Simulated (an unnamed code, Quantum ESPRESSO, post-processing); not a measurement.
# tetragonal CuI, 1 layer against a metal electrode, part 3 of 4

Wanted: the capacitance of tetragonal CuI, 1 layer by the effective screening medium.

Quantum ESPRESSO 7.5; plane-wave DFT, PBEsol, GBRV ultrasoft pseudopotentials; geometry by the unnamed code with PAW datasets.

So far: The starting structure; Geometry from the unnamed code; Self-consistent run: charge -0.0529 e a cell; SCF with pw.x: charge -0.0265 e.

### 5. Self-consistent run

The input, q2.in:

```
&control
  prefix = 'q2'
  outdir = './out'
  pseudo_dir = './pseudo'
  calculation = 'scf'
  tprnfor = .true.
/
&system
  ibrav = 0
  nat = 4
  ntyp = 2
  ecutwfc = 40
  ecutrho = 200
  occupations = 'smearing'
  smearing = 'fd'
  degauss = 0.004
  assume_isolated = 'esm'
  esm_bc = 'bc3'
  tot_charge = 0.0
/
&electrons
  conv_thr = 1e-08
  mixing_beta = 0.4
  electron_maxstep = 120
  mixing_mode = 'local-TF'
  startingpot = 'file'
/
ATOMIC_SPECIES
  I   126.9045  i_pbesol_v1.uspp.F.UPF
  Cu  63.5460  cu_pbesol_v1.2.uspp.F.UPF
CELL_PARAMETERS angstrom
  4.12630216690341 0.00000000000000 -0.00000000000000
  0.00000000000000 4.12630216690341 0.00000000000000
  -0.00000000000000 0.00000000000000 19.37498800000000
ATOMIC_POSITIONS crystal
  I   0.500000000000 -0.000000000000 -0.035899492894
  Cu  -0.000000000000 0.000000000000 0.051612940963
  Cu  0.500000000000 0.500000000000 0.051612940963
  I   -0.000000000000 0.500000000000 0.139125363279
K_POINTS automatic
  16 16 1 0 0 0
```

Command:

```sh
$ cp -r out/q1.save out/q2.save
$ OMP_NUM_THREADS=1 mpirun -n 4 pw.x -nk 4 -in q2.in > q2.out
```

Output:

```text
[banner, memory and clock lines left out]
Program PWSCF v.7.5 starts
[...]
Message from routine setup:
[...]
number of electrons       =        52.00
     number of Kohn-Sham states=           31
     kinetic-energy cutoff     =      40.0000  Ry
     charge density cutoff     =     200.0000  Ry
[...]
number of k points=    45  Fermi-Dirac smearing, width (Ry)=  0.0040
[...]
Dense  grid:   106449 G-vectors     FFT dimensions: (  36,  36, 180)
[...]
The initial density is read from file :
[...]
negative rho (up, down):  1.001E-04 0.000E+00
     Starting wfcs are   34 randomized atomic wfcs
[...]
negative rho (up, down):  2.850E-05 0.000E+00
[...]
estimated scf accuracy    <       0.01701721 Ry
[...]
negative rho (up, down):  1.147E-05 0.000E+00
[...]
estimated scf accuracy    <       0.00887398 Ry
[...]
negative rho (up, down):  2.765E-05 0.000E+00
[...]
estimated scf accuracy    <       0.00330768 Ry
[...]
negative rho (up, down):  4.083E-06 0.000E+00
[...]
estimated scf accuracy    <       0.00046829 Ry
[...]
negative rho (up, down):  2.687E-06 0.000E+00
[...]
estimated scf accuracy    <       0.00049516 Ry
[...]
negative rho (up, down):  1.961E-06 0.000E+00
[...]
estimated scf accuracy    <       0.00052724 Ry
[...]
negative rho (up, down):  1.944E-06 0.000E+00
[...]
estimated scf accuracy    <       0.00008001 Ry
[...]
negative rho (up, down):  3.975E-06 0.000E+00
[...]
estimated scf accuracy    <       0.00003485 Ry
[...]
negative rho (up, down):  7.023E-06 0.000E+00
[...]
estimated scf accuracy    <       0.00003621 Ry
[...]
negative rho (up, down):  1.724E-04 0.000E+00
[...]
estimated scf accuracy    <       0.00001274 Ry
[...]
negative rho (up, down):  1.607E-04 0.000E+00
[...]
estimated scf accuracy    <       0.00000276 Ry
[...]
negative rho (up, down):  7.384E-05 0.000E+00
[...]
estimated scf accuracy    <       0.00000187 Ry
[...]
negative rho (up, down):  1.395E-04 0.000E+00
[...]
estimated scf accuracy    <       0.00000092 Ry
[...]
negative rho (up, down):  1.354E-04 0.000E+00
[...]
estimated scf accuracy    <       0.00000043 Ry
[...]
negative rho (up, down):  1.311E-04 0.000E+00
[...]
estimated scf accuracy    <       0.00000012 Ry
[...]
negative rho (up, down):  1.271E-04 0.000E+00
[...]
estimated scf accuracy    <       0.00000016 Ry
[...]
negative rho (up, down):  1.342E-04 0.000E+00
[...]
estimated scf accuracy    <       0.00000008 Ry
[...]
negative rho (up, down):  1.399E-04 0.000E+00
[...]
estimated scf accuracy    <       0.00000001 Ry
[...]
negative rho (up, down):  1.424E-04 0.000E+00
[...]
estimated scf accuracy    <       0.00000001 Ry
[...]
negative rho (up, down):  1.480E-04 0.000E+00
[...]
the Fermi energy is    -3.7249 ev
!    total energy              =    -937.30341841 Ry
     estimated scf accuracy    <          4.6E-09 Ry
     smearing contrib. (-TS)   =      -0.00000000 Ry
     internal energy E=F+TS    =    -937.30341841 Ry
[...]
one-electron contribution =  -17901.13013971 Ry
     hartree contribution      =    8947.44762371 Ry
     xc contribution           =    -172.66069616 Ry
     ewald contribution        =    8189.03979374 Ry
     convergence has been achieved in  20 iterations
     negative rho (up, down):  1.480E-04 0.000E+00
[...]
Total force =     0.024534     Total SCF correction =     0.000459
[...]
```

This step gave:

```
Fermi energy                                                   : -3.725 eV
vacuum line at the lower end of the cell, over the Fermi level : 3.725 eV
slope of the potential above                                   : -1.26e-6 eV/Å
vacuum line at the upper end of the cell, over the Fermi level : 3.725 eV
```

The run needed 20 iterations to bring the estimated error under 1e-08 Ry.

The electrode's potential over the Fermi level goes from 1.110 to 3.725 eV, the far face's from 2.771 to 3.725 eV. The neutral sheet has a gap, in which the smearing places the Fermi level.

### 6. Self-consistent run: charge 0.0265 e

q3.in, as its differences from the input of step 5:

```diff
@@ -1,3 +1,3 @@
 &control
-  prefix = 'q2'
+  prefix = 'q3'
   outdir = './out'
@@ -18,3 +18,3 @@
   esm_bc = 'bc3'
-  tot_charge = 0.0
+  tot_charge = 0.0265
 /
```

Command:

```sh
$ cp -r out/q2.save out/q3.save
$ OMP_NUM_THREADS=1 mpirun -n 4 pw.x -nk 4 -in q3.in > q3.out
```

Output:

```text
[banner, memory and clock lines left out]
Program PWSCF v.7.5 starts
[...]
Message from routine setup:
[...]
number of electrons       =        51.97
     number of Kohn-Sham states=           31
     kinetic-energy cutoff     =      40.0000  Ry
     charge density cutoff     =     200.0000  Ry
[...]
number of k points=    45  Fermi-Dirac smearing, width (Ry)=  0.0040
[...]
Dense  grid:   106449 G-vectors     FFT dimensions: (  36,  36, 180)
[...]
The initial density is read from file :
[...]
negative rho (up, down):  1.479E-04 0.000E+00
     Starting wfcs are   34 randomized atomic wfcs
[...]
negative rho (up, down):  3.763E-05 0.000E+00
[...]
estimated scf accuracy    <       0.01554368 Ry
[...]
negative rho (up, down):  3.797E-05 0.000E+00
[...]
estimated scf accuracy    <       0.00826450 Ry
[...]
negative rho (up, down):  1.332E-04 0.000E+00
[...]
estimated scf accuracy    <       0.00289905 Ry
[...]
negative rho (up, down):  1.583E-05 0.000E+00
[...]
estimated scf accuracy    <       0.00040385 Ry
[...]
negative rho (up, down):  8.288E-06 0.000E+00
[...]
estimated scf accuracy    <       0.00038714 Ry
[...]
negative rho (up, down):  8.159E-06 0.000E+00
[...]
estimated scf accuracy    <       0.00032050 Ry
[...]
negative rho (up, down):  1.044E-05 0.000E+00
[...]
estimated scf accuracy    <       0.00005252 Ry
[...]
negative rho (up, down):  1.041E-05 0.000E+00
[...]
estimated scf accuracy    <       0.00007972 Ry
[...]
negative rho (up, down):  6.942E-05 0.000E+00
[...]
estimated scf accuracy    <       0.00001379 Ry
[...]
negative rho (up, down):  8.290E-05 0.000E+00
[...]
estimated scf accuracy    <       0.00001551 Ry
[...]
negative rho (up, down):  1.697E-04 0.000E+00
[...]
estimated scf accuracy    <       0.00000686 Ry
[...]
negative rho (up, down):  1.206E-04 0.000E+00
[...]
estimated scf accuracy    <       0.00000070 Ry
[...]
negative rho (up, down):  1.015E-04 0.000E+00
[...]
estimated scf accuracy    <       0.00000058 Ry
[...]
negative rho (up, down):  9.305E-05 0.000E+00
[...]
estimated scf accuracy    <       0.00000022 Ry
[...]
negative rho (up, down):  1.414E-04 0.000E+00
[...]
estimated scf accuracy    <       0.00000021 Ry
[...]
negative rho (up, down):  1.411E-04 0.000E+00
[...]
estimated scf accuracy    <       0.00000003 Ry
[...]
negative rho (up, down):  1.456E-04 0.000E+00
[...]
estimated scf accuracy    <       0.00000009 Ry
[...]
negative rho (up, down):  1.549E-04 0.000E+00
[...]
estimated scf accuracy    <       0.00000005 Ry
[...]
negative rho (up, down):  1.534E-04 0.000E+00
[...]
the Fermi energy is    -6.4065 ev
!    total energy              =    -937.29269735 Ry
     estimated scf accuracy    <          6.1E-09 Ry
     smearing contrib. (-TS)   =      -0.00040666 Ry
     internal energy E=F+TS    =    -937.29229069 Ry
[...]
one-electron contribution =  -17894.64866791 Ry
     hartree contribution      =    8940.95899542 Ry
     xc contribution           =    -172.64241194 Ry
     ewald contribution        =    8189.03979374 Ry
     convergence has been achieved in  19 iterations
     negative rho (up, down):  1.534E-04 0.000E+00
[...]
Total force =     0.025161     Total SCF correction =     0.000261
[...]
```

This step gave:

- Fermi energy: -6.407 eV
- vacuum line at the lower end of the cell, over the Fermi level: 4.709 eV
- slope of the potential above: 0.2816 eV/Å
- vacuum line at the upper end of the cell, over the Fermi level: 6.407 eV

The electrode's potential over the Fermi level goes from 3.725 to 6.407 eV, the far face's from 3.725 to 4.709 eV. The neutral sheet has a gap, in which the smearing places the Fermi level.

### 7. Ground state: charge 0.0529 e

q4.in, as its differences from the input of step 6:

```diff
@@ -1,3 +1,3 @@
 &control
-  prefix = 'q3'
+  prefix = 'q4'
   outdir = './out'
@@ -18,3 +18,3 @@
   esm_bc = 'bc3'
-  tot_charge = 0.0265
+  tot_charge = 0.0529
 /
```

Command:

```sh
$ cp -r out/q3.save out/q4.save
$ OMP_NUM_THREADS=1 mpirun -n 4 pw.x -nk 4 -in q4.in > q4.out
```

Output:

```text
[banner, memory and clock lines left out]
Program PWSCF v.7.5 starts
[...]
Message from routine setup:
[...]
number of electrons       =        51.95
     number of Kohn-Sham states=           31
     kinetic-energy cutoff     =      40.0000  Ry
     charge density cutoff     =     200.0000  Ry
[...]
number of k points=    45  Fermi-Dirac smearing, width (Ry)=  0.0040
[...]
Dense  grid:   106449 G-vectors     FFT dimensions: (  36,  36, 180)
[...]
The initial density is read from file :
[...]
negative rho (up, down):  1.533E-04 0.000E+00
     Starting wfcs are   34 randomized atomic wfcs
[...]
negative rho (up, down):  3.751E-05 0.000E+00
[...]
estimated scf accuracy    <       0.01557638 Ry
[...]
negative rho (up, down):  3.398E-05 0.000E+00
[...]
estimated scf accuracy    <       0.00820445 Ry
[...]
negative rho (up, down):  1.261E-04 0.000E+00
[...]
estimated scf accuracy    <       0.00284381 Ry
[...]
negative rho (up, down):  1.660E-05 0.000E+00
[...]
estimated scf accuracy    <       0.00041570 Ry
[...]
negative rho (up, down):  8.464E-06 0.000E+00
[...]
estimated scf accuracy    <       0.00031979 Ry
[...]
negative rho (up, down):  6.371E-06 0.000E+00
[...]
estimated scf accuracy    <       0.00032226 Ry
[...]
negative rho (up, down):  8.084E-06 0.000E+00
[...]
estimated scf accuracy    <       0.00004434 Ry
[...]
negative rho (up, down):  7.423E-06 0.000E+00
[...]
estimated scf accuracy    <       0.00007323 Ry
[...]
negative rho (up, down):  5.501E-05 0.000E+00
[...]
estimated scf accuracy    <       0.00000842 Ry
[...]
negative rho (up, down):  7.919E-05 0.000E+00
[...]
estimated scf accuracy    <       0.00003675 Ry
[...]
negative rho (up, down):  1.476E-04 0.000E+00
[...]
estimated scf accuracy    <       0.00001239 Ry
[...]
negative rho (up, down):  1.248E-04 0.000E+00
[...]
estimated scf accuracy    <       0.00000436 Ry
[...]
negative rho (up, down):  1.063E-04 0.000E+00
[...]
estimated scf accuracy    <       0.00000025 Ry
[...]
negative rho (up, down):  1.057E-04 0.000E+00
[...]
estimated scf accuracy    <       0.00000045 Ry
[...]
negative rho (up, down):  1.320E-04 0.000E+00
[...]
estimated scf accuracy    <       0.00000016 Ry
[...]
negative rho (up, down):  1.420E-04 0.000E+00
[...]
estimated scf accuracy    <       0.00000030 Ry
[...]
negative rho (up, down):  1.529E-04 0.000E+00
[...]
estimated scf accuracy    <       0.00000006 Ry
[...]
negative rho (up, down):  1.537E-04 0.000E+00
[...]
estimated scf accuracy    <       0.00000007 Ry
[...]
negative rho (up, down):  1.577E-04 0.000E+00
[...]
the Fermi energy is    -8.1436 ev
!    total energy              =    -937.27857885 Ry
     estimated scf accuracy    <          3.3E-09 Ry
     smearing contrib. (-TS)   =      -0.00066756 Ry
     internal energy E=F+TS    =    -937.27791129 Ry
[...]
one-electron contribution =  -17888.15355149 Ry
     hartree contribution      =    8934.45991193 Ry
     xc contribution           =    -172.62406547 Ry
     ewald contribution        =    8189.03979374 Ry
     convergence has been achieved in  19 iterations
     negative rho (up, down):  1.577E-04 0.000E+00
[...]
Total force =     0.025538     Total SCF correction =     0.000193
[...]
```

Read from the output:

```
Fermi energy                                                   : -8.144 eV
vacuum line at the lower end of the cell, over the Fermi level : 4.744 eV
slope of the potential above                                   : 0.5622 eV/Å
vacuum line at the upper end of the cell, over the Fermi level : 8.144 eV
```

The electrode's potential over the Fermi level goes from 6.407 to 8.144 eV, the far face's from 4.709 to 4.744 eV.

### 8. Ground state: charge 0.1058 e

q5.in, as its differences from the input of step 7:

```diff
@@ -1,3 +1,3 @@
 &control
-  prefix = 'q4'
+  prefix = 'q5'
   outdir = './out'
@@ -18,3 +18,3 @@
   esm_bc = 'bc3'
-  tot_charge = 0.0529
+  tot_charge = 0.1058
 /
```

Command:

```sh
$ cp -r out/q4.save out/q5.save
$ OMP_NUM_THREADS=1 mpirun -n 4 pw.x -nk 4 -in q5.in > q5.out
```

Output:

```text
[banner, memory and clock lines left out]
Program PWSCF v.7.5 starts
[...]
Message from routine setup:
[...]
number of electrons       =        51.89
     number of Kohn-Sham states=           31
     kinetic-energy cutoff     =      40.0000  Ry
     charge density cutoff     =     200.0000  Ry
[...]
number of k points=    45  Fermi-Dirac smearing, width (Ry)=  0.0040
[...]
Dense  grid:   106449 G-vectors     FFT dimensions: (  36,  36, 180)
[...]
The initial density is read from file :
[...]
negative rho (up, down):  1.576E-04 0.000E+00
     Starting wfcs are   34 randomized atomic wfcs
[...]
negative rho (up, down):  6.095E-05 0.000E+00
[...]
estimated scf accuracy    <       0.06171774 Ry
[...]
negative rho (up, down):  1.780E-04 0.000E+00
[...]
estimated scf accuracy    <       0.03272812 Ry
[...]
negative rho (up, down):  5.889E-04 0.000E+00
[...]
estimated scf accuracy    <       0.01049034 Ry
[...]
negative rho (up, down):  1.766E-04 0.000E+00
[...]
estimated scf accuracy    <       0.00213738 Ry
[...]
negative rho (up, down):  5.338E-05 0.000E+00
[...]
estimated scf accuracy    <       0.00146553 Ry
[...]
negative rho (up, down):  7.392E-06 0.000E+00
[...]
estimated scf accuracy    <       0.00122460 Ry
[...]
negative rho (up, down):  1.555E-06 0.000E+00
[...]
estimated scf accuracy    <       0.00027802 Ry
[...]
negative rho (up, down):  1.083E-06 0.000E+00
[...]
estimated scf accuracy    <       0.00010551 Ry
[...]
negative rho (up, down):  1.330E-04 0.000E+00
[...]
estimated scf accuracy    <       0.00010675 Ry
[...]
negative rho (up, down):  2.200E-04 0.000E+00
[...]
estimated scf accuracy    <       0.00007349 Ry
[...]
negative rho (up, down):  6.389E-05 0.000E+00
[...]
estimated scf accuracy    <       0.00009253 Ry
[...]
negative rho (up, down):  1.053E-04 0.000E+00
[...]
estimated scf accuracy    <       0.00000922 Ry
[...]
negative rho (up, down):  6.695E-05 0.000E+00
[...]
estimated scf accuracy    <       0.00008484 Ry
[...]
negative rho (up, down):  1.217E-04 0.000E+00
[...]
estimated scf accuracy    <       0.00003572 Ry
[...]
negative rho (up, down):  1.200E-04 0.000E+00
[...]
estimated scf accuracy    <       0.00004385 Ry
[...]
negative rho (up, down):  1.315E-04 0.000E+00
[...]
estimated scf accuracy    <       0.00006721 Ry
[...]
negative rho (up, down):  1.986E-04 0.000E+00
[...]
estimated scf accuracy    <       0.00001139 Ry
[...]
negative rho (up, down):  1.557E-04 0.000E+00
[...]
estimated scf accuracy    <       0.00001998 Ry
[...]
negative rho (up, down):  9.144E-05 0.000E+00
[...]
estimated scf accuracy    <       0.00006822 Ry
[...]
negative rho (up, down):  6.741E-05 0.000E+00
[...]
estimated scf accuracy    <       0.00000365 Ry
[...]
negative rho (up, down):  1.093E-04 0.000E+00
[...]
estimated scf accuracy    <       0.00000921 Ry
[...]
negative rho (up, down):  1.250E-04 0.000E+00
[...]
estimated scf accuracy    <       0.00000023 Ry
[...]
negative rho (up, down):  1.440E-04 0.000E+00
[...]
estimated scf accuracy    <       0.00000046 Ry
[...]
negative rho (up, down):  1.559E-04 0.000E+00
[...]
estimated scf accuracy    <       0.00000005 Ry
[...]
negative rho (up, down):  1.584E-04 0.000E+00
[...]
estimated scf accuracy    <       0.00000018 Ry
[...]
negative rho (up, down):  1.590E-04 0.000E+00
[...]
estimated scf accuracy    <       0.00000009 Ry
[...]
negative rho (up, down):  1.622E-04 0.000E+00
[...]
estimated scf accuracy    <       0.00000003 Ry
[...]
negative rho (up, down):  1.641E-04 0.000E+00
[...]
estimated scf accuracy    <       0.00000001 Ry
[...]
negative rho (up, down):  1.653E-04 0.000E+00
[...]
the Fermi energy is   -11.6120 ev
!    total energy              =    -937.24017755 Ry
     estimated scf accuracy    <          4.2E-10 Ry
     smearing contrib. (-TS)   =      -0.00105154 Ry
     internal energy E=F+TS    =    -937.23912601 Ry
[...]
one-electron contribution =  -17875.04258867 Ry
     hartree contribution      =    8921.35005387 Ry
     xc contribution           =    -172.58638495 Ry
     ewald contribution        =    8189.03979374 Ry
     convergence has been achieved in  29 iterations
     negative rho (up, down):  1.653E-04 0.000E+00
[...]
Total force =     0.026055     Total SCF correction =     0.000271
[...]
```

Read from the output:

```
Fermi energy                                                   : -11.61 eV
vacuum line at the lower end of the cell, over the Fermi level : 4.778 eV
slope of the potential above                                   : 1.124 eV/Å
vacuum line at the upper end of the cell, over the Fermi level : 11.61 eV
```

The electrode's potential over the Fermi level goes from 8.144 to 11.613 eV, the far face's from 4.744 to 4.778 eV.

Gauss's law asks for a slope of 180.95 q/A = 1.124 eV/Å in the gap; the run gives 1.124.

Each curve counts from the Fermi level of its own run.

The potential energy (potential at -0.0265 e) oscillates, so the rows of the table below give means over windows of 2.5 Å about each position, cut where the curve ends. Its maxima inside the range that stand out by 2 % of the span (Å: eV): 0.2: -3.95, 1.8: -4.04, 4.8: 2.36. Its minima: -0.7: -11.9, 1.0: -16.8, 2.7: -12.0.

The runs together. Potential energy against z; means over each step:

```
z (Å)  potential at -0.0265 e (eV)  potential at 0 e (eV)  potential at 0.0265 e (eV)  potential at 0.0529 e (eV)  potential at 0.1058 e (eV)
 -7.5                         2.77                   3.73                        4.71                        4.74                        4.78
 -5.0                         2.77                   3.72                        4.71                        4.74                        4.78
 -2.5                         1.52                   2.49                        3.47                        3.50                        3.54
  0.0                        -9.81                  -8.82                       -7.84                       -7.81                       -7.78
  2.5                        -7.16                  -6.14                       -5.11                       -5.03                       -4.91
  5.0                         2.12                   3.45                        4.83                        5.27                        6.13
  7.5                         1.72                   3.72                        5.79                        6.91                        9.15
```

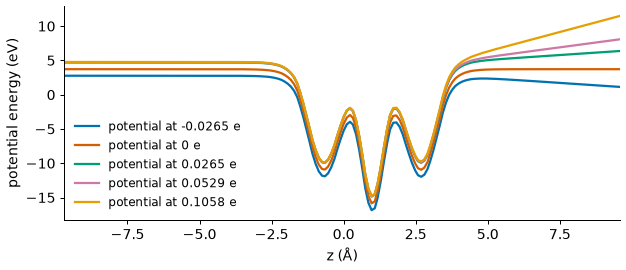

Potential energy against z.

### 9. Potential against charge, and the capacitance

Table of electrode's potential less the Fermi level by charge of the slab:

```csv
charge of the slab (1e13 e/cm²),electrode's potential less the Fermi level (eV)
-1.56,1.11
0.00,3.72
1.56,6.41
3.11,8.14
6.21,11.6
```

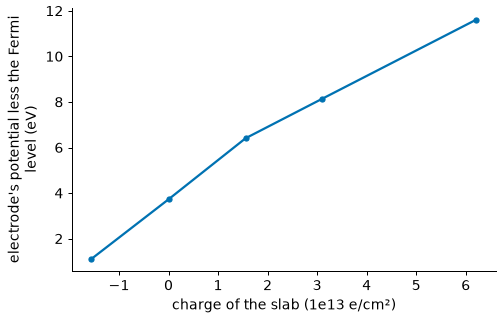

Electrode's potential less the Fermi level, plotted against charge of the slab.

Slopes between neighbouring charges; a slope that includes zero charge spans the gap. Table of differential capacitance by charge of the slab:

```csv
charge of the slab (1e13 e/cm²),differential capacitance (μF/cm²)
-0.78,0.954
0.78,0.930
2.33,1.43
4.66,1.44
```

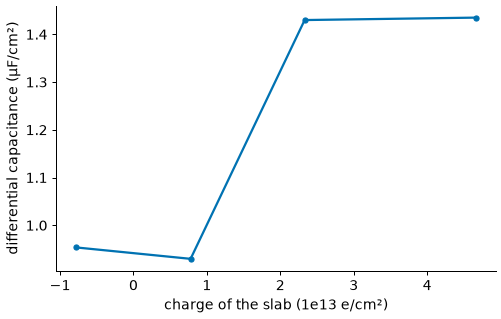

Differential capacitance against charge of the slab.

(Part 3 of 4 ends here.)

[Logs are printed without paths, hosts, clocks, repeated set-up lines and the standing remarks that a program may print on its own settings, such as how far it seeks lower states.]

[Hosts, paths, dates, database ids (printed as entryN), source tags and the programs' standing remarks are cut or masked in the printed files.]

[Maps of the electrostatic potential energy from the unnamed code leave out the sawtooth potential of an applied field or a dipole correction, so their vacuum need not be flat; planar profiles and work functions include it.]
